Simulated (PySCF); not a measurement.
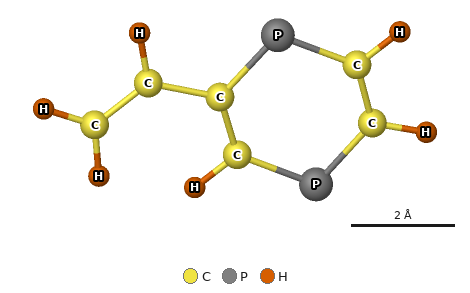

**Figure 1.** The structure (ball-and-stick view, seen at a tilt). Bond lengths as drawn: C–C 1.34 to 1.47 Å, C–H 1.09 to 1.10 Å and C–P 1.73 to 1.76 Å.

Run report: C$_{6}$H$_{6}$P$_{2}$, excited-state calculation

- system: C$_{6}$H$_{6}$P$_{2}$, SMILES C=Cc1cpccp1
- method: TDDFT CAM-B3LYP/def2-SVPD, vertical, IEF-PCM benzene (non-equilibrium linear response), core orbitals frozen in the response (PySCF 2.14.0)

The geometry comes from this level: PBE0-D3(BJ)/def2-SVP. It belongs to a series of runs on one base structure; here: solvent benzene.

**The input**
```
{"job": {"kind": "uv", "xc": "CAM-B3LYP", "basis": "def2-SVPD", "solvent": "benzene", "nstates": 6, "ntriplets": 0}, "charge": 0, "multiplicity": 1}
C     -2.776550    -0.149753    -0.145280
C     -1.746013     0.455418     0.458607
C     -0.310347     0.247102     0.193794
C      0.117823    -0.504643    -0.903379
P      1.712162    -0.933905    -1.428114
C      2.728557    -0.172500    -0.237178
C      2.340978     0.596264     0.848009
P      0.740517     1.025050     1.371518
H     -3.804144     0.082391     0.142599
H     -2.644648    -0.897560    -0.932226
H     -1.967182     1.175925     1.255663
H     -0.667306    -0.896999    -1.562635
H      3.805233    -0.323011    -0.387537
H      3.138973     1.004299     1.482349
```

The first line tells a small driver script what to run in PySCF; the rest is the geometry in Å.

Launch command:
```bash
OMP_NUM_THREADS=1 python <driver script> task.json out
```

**What the program printed**
```
coarse grid: 13488 points
cycle   1  E = -914.2555517413  dE =  1.223e+00  |g| = 2.433e-01  |ddm| = 7.819e+00
cycle   2  E = -914.2712547174  dE = -1.570e-02  |g| = 1.515e-01  |ddm| = 1.643e+00
cycle   3  E = -914.2767444488  dE = -5.490e-03  |g| = 5.635e-02  |ddm| = 3.662e-01
cycle   4  E = -914.2775351116  dE = -7.907e-04  |g| = 2.122e-02  |ddm| = 1.903e-01
cycle   5  E = -914.2776620228  dE = -1.269e-04  |g| = 4.262e-03  |ddm| = 5.447e-02
cycle   6  E = -914.2776673457  dE = -5.323e-06  |g| = 1.887e-03  |ddm| = 1.253e-02
final grid: 123336 points
cycle   7  E = -914.4044118333  dE = -2.348e-05  |g| = 3.764e-03  |ddm| = 8.728e-02
cycle   8  E = -914.4044097675  dE =  2.066e-06  |g| = 4.701e-03  |ddm| = 1.863e-02
cycle   9  E = -914.4044159528  dE = -6.185e-06  |g| = 4.621e-04  |ddm| = 9.853e-03
cycle  10  E = -914.4044160042  dE = -5.139e-08  |g| = 1.887e-04  |ddm| = 1.154e-03
cycle  11  E = -914.4044160150  dE = -1.081e-08  |g| = 5.190e-05  |ddm| = 5.037e-04
cycle  12  E = -914.4044160158  dE = -8.044e-10  |g| = 1.195e-05  |ddm| = 1.751e-04
```

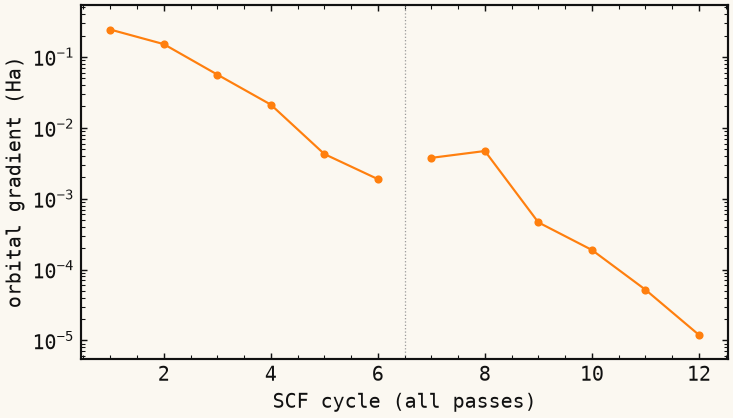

**Figure 2.** Convergence of the self-consistent field: orbital gradient against the SCF cycle. The dotted line marks the change from a coarse to the final integration grid. The first 6 cycles use a coarse grid, the final grid takes over at cycle 7, and the field converges after 12 cycles in all.

```
converged SCF energy = -914.4044160158

Static polarisability (au): isotropic 152.502, principal 82.537 172.480 202.490

Singlet excitations
state   eV       nm        f      main configurations
  1   3.9256    315.8   0.03921   H->L+1 0.58, H-1->L 0.24, H->L 0.12
  2   4.0539    305.8   0.28228   H->L 0.81, H->L+1 0.10
  3   4.5560    272.1   0.04487   H-2->L 0.91
  4   4.7482    261.1   0.69814   H-1->L 0.66, H->L+1 0.26
  5   4.7566    260.7   0.00488   H-3->L 0.89
  6   5.0250    246.7   0.00274   H-2->L+1 0.86
```

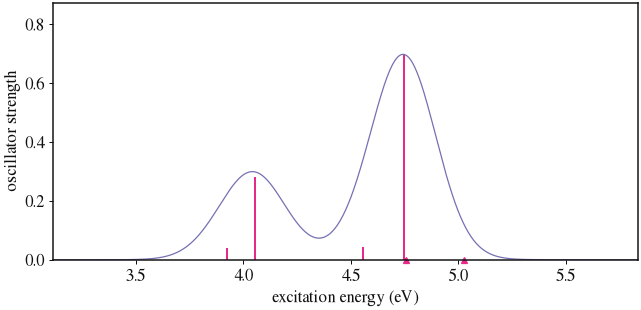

**Figure 3.** Computed excitations as sticks (degenerate states added up, dark ones marked on the axis), with a Gaussian envelope of 0.35 eV full width at half maximum, scaled to the tallest. Of the 6 states the lowest lies at 3.93 eV (f = 0.039); the strongest line is at 4.75 eV, or 261 nm (f = 0.698).

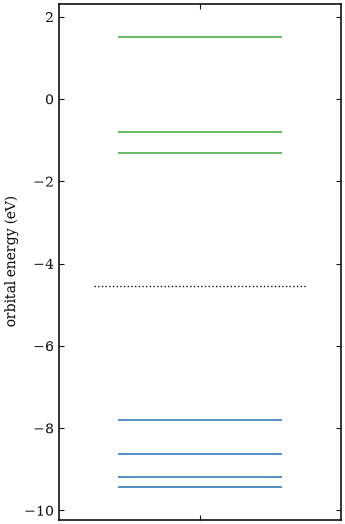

**Figure 4.** Orbital energies near the frontier; the dotted line parts filled from empty levels, and levels within 0.02 eV of each other stand side by side. Highest filled −7.80 eV, lowest empty −1.32 eV, 6.48 eV apart.

**Summary**

| quantity | value |
| --- | --- |
| outcome | converged |
| total energy | −914.404416 hartree |
| HOMO | −7.80 eV |
| LUMO | −1.32 eV |
| dipole moment | 0.17 D |
| mean polarisability | 152.50 a.u. |
| lowest excitation | 3.93 eV |
| hardware | 1 CPU thread, shared host |
| wall time | 44 s |
| peak memory | 1.1 GiB |

Hardware used: one thread of Arm Neoverse V1. The machine was shared with other jobs.
